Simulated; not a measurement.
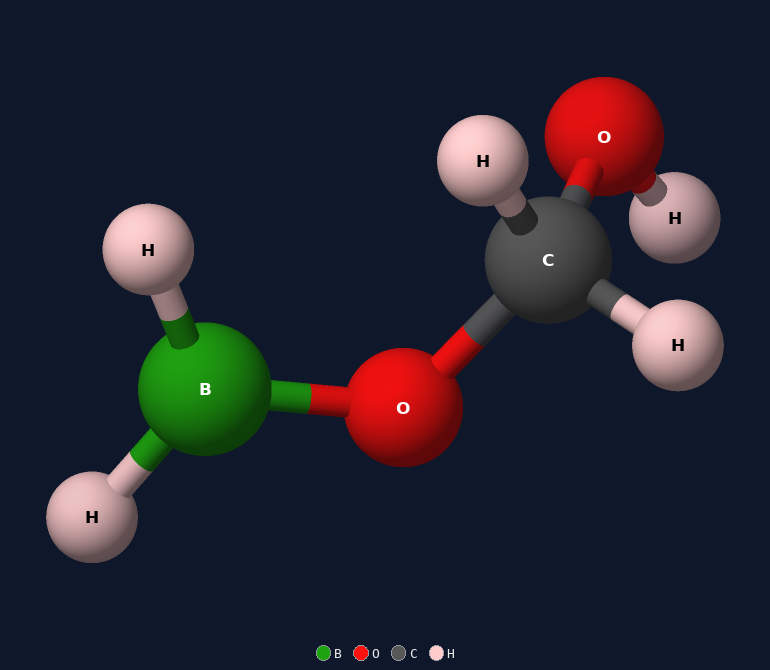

The structure as it stands in the input.

Input:

```yaml
crystal:
  periodic: [false, false, false]
  atoms:
    - {symbol: B, position_ang: [-1.156115, 1.050817, 0.079143]}
    - {symbol: O, position_ang: [-0.369945, 0.115231, 0.638983]}
    - {symbol: C, position_ang: [0.814222, -0.331587, 0.004792]}
    - {symbol: O, position_ang: [0.634349, -1.580187, -0.558778]}
    - {symbol: H, position_ang: [-0.832310, 1.565610, -0.957588]}
    - {symbol: H, position_ang: [-2.158289, 1.339715, 0.663795]}
    - {symbol: H, position_ang: [1.591941, -0.334216, 0.776390]}
    - {symbol: H, position_ang: [1.084223, 0.346560, -0.808347]}
    - {symbol: H, position_ang: [0.480426, -2.218141, 0.144409]}
basis:
  gaussian: {orbitals: def2-SVP}
hamiltonian: {xc: {name: PBE}}
md: {timestep: 1 fs, n_steps: 20, ensemble: nve, temperature: 500, initial_velocities: maxwell_boltzmann, seed: 697}
```

It was started with:

```sh
dft run in.yaml --threads 2 --pin off --events-out ev --progress --plain --max-ram 4352MiB
```

What the program printed (its end):

```
mean field -5877.43771347 eV, -215.9918520995 hartree, gradient 1.5e-5 eV, S^2 0.000000; 1 other end points of the search recorded, 0 dependent functions left out
the calculation of the forces begins
reference -5877.43774583 eV, -215.9918532888 hartree; 16, 16 occupied and 65, 65 virtual orbitals, 888 factors
md step    20: t =    20.00 fs  T =   183.3 K  F+E_penalty+E_count = -5877.43771347 eV  E_kin = 0.165831 eV  conserved = -5877.27188282 eV  (27 SCF iters)
Total energy: -5877.43774583 eV, -215.9918532888 hartree
Atom 0 at    -1.221158     1.080119     0.076905 Å, force     0.608052     0.351882     0.295269 eV/Å
Atom 1 at    -0.362505     0.170962     0.661877 Å, force    -0.429060    -0.189370    -0.785374 eV/Å
Atom 2 at     0.831411    -0.340102     0.016279 Å, force    -1.842452    -0.631219    -2.563875 eV/Å
Atom 3 at     0.648977    -1.650072    -0.587000 Å, force    -0.155354     2.149501    -0.118752 eV/Å
Atom 4 at    -0.802514     1.779977    -0.881310 Å, force    -0.333655    -0.567197     0.328614 eV/Å
Atom 5 at    -2.332531     1.310029     0.617764 Å, force     0.778353    -0.344867    -0.283590 eV/Å
Atom 6 at     1.559230    -0.435932     0.751930 Å, force     1.835750     0.067621     2.072471 eV/Å
Atom 7 at     1.179545     0.385234    -0.796467 Å, force    -0.452362    -0.727740     0.527154 eV/Å
Atom 8 at     0.704718    -2.327909     0.098442 Å, force    -0.009272    -0.108612     0.528082 eV/Å
Dipole moment:     0.343642    -0.174021     0.177869 e Å
```

The calculation finished and met its thresholds.

Cost: the run behind this (9 atoms in its input) took 27 s on 2 threads of Intel Xeon Platinum 8375C. The host was shared, so the time is rough. The program was a development build.
